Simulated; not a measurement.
TiHgS₃

The calculation's input:

```
crystal:
  lattice:
    - [2.08031902, -6.78455134, 0.0]
    - [2.08031902, 6.78455134, 0.0]
    - [0.0, 0.0, 9.78613188]
  atoms:
    - { symbol: Ti, position: [0.24833173, 0.75166827, 0.75] }
    - { symbol: Ti, position: [0.75166827, 0.24833173, 0.25] }
    - { symbol: Hg, position: [0.0, 0.0, 0.0] }
    - { symbol: Hg, position: [0.0, 0.0, 0.5] }
    - { symbol: S, position: [0.91420705, 0.08579295, 0.75] }
    - { symbol: S, position: [0.08579295, 0.91420705, 0.25] }
    - { symbol: S, position: [0.36843838, 0.63156162, 0.05809459] }
    - { symbol: S, position: [0.63156162, 0.36843838, 0.94190541] }
    - { symbol: S, position: [0.36843838, 0.63156162, 0.44190541] }
    - { symbol: S, position: [0.63156162, 0.36843838, 0.55809459] }
kpoints:
  mp_grid: { grid: [6, 6, 2] }
hamiltonian:
  xc: pbesol
scf:
  occupations: { method: fermi_dirac, width: 0.03 }
relax:
  f_tol: 0.01
  cell: {}
  max_steps: 120
output:
  write_density: true
  write_potential: true
  elf: true
  volumetric_format: npy
```

Command:

```sh
dft run input.yaml --threads 4 --pin off --max-ram 4608MiB --backend cpu --events-out ev --progress --plain --runs-dir out
```

Below, planes, directions and counts refer to the conventional cell (a = 3.42 Å, b = 13.74 Å, c = 7.71 Å, α = 90.00°, β = 90.00°, γ = 90.00°).

The fields are those of the run's last geometry, not of the input's.

Space group Cmcm; a cell that goes back to a database of computed crystals (as listed there, or changed since), not necessarily the ambient phase; started from the NaFeF3-63 prototype, which need not be the ambient phase; computed without spin polarisation.

Method: DFT, PBEsol, plane waves, PAW.

Q: What will maps of the valence pseudo-density and electron localisation function show?

A: Hg–S (2.41 Å): the density is about 0.62 e/Å³ at the midpoint; the ELF peaks at about 0.85 in the valence shell of S, 0.8 Å from its nucleus, and is about 0.40 at the midpoint.
Ti–S (2.62 Å): ρ at the midpoint is about 0.35 e/Å³; the ELF peaks at about 0.90 in the valence shell of S, 0.9 Å from its nucleus, and is about 0.55 at the midpoint.

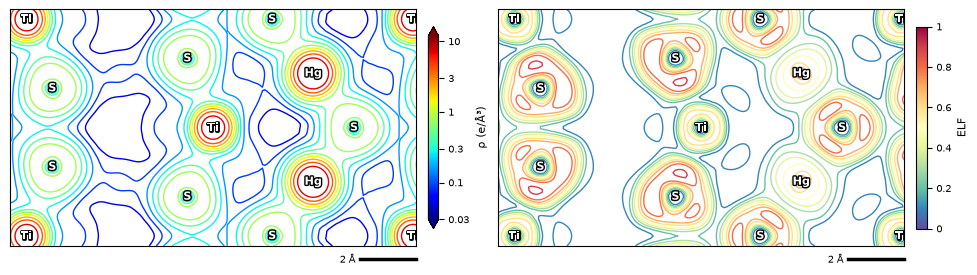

Computed valence pseudo-density and electron localisation function on the (100) plane of the conventional cell, in this order. 

The density is the valence pseudo-density of a PAW calculation; it isn't the true density close to the nuclei.

Timing: the PBEsol relaxation behind this (10 atoms in its input) needed 84 s (wall time) on 4 threads of Arm Neoverse V1, with a peak memory of 0.98 GiB. The host was shared with other jobs. The program was a development build.
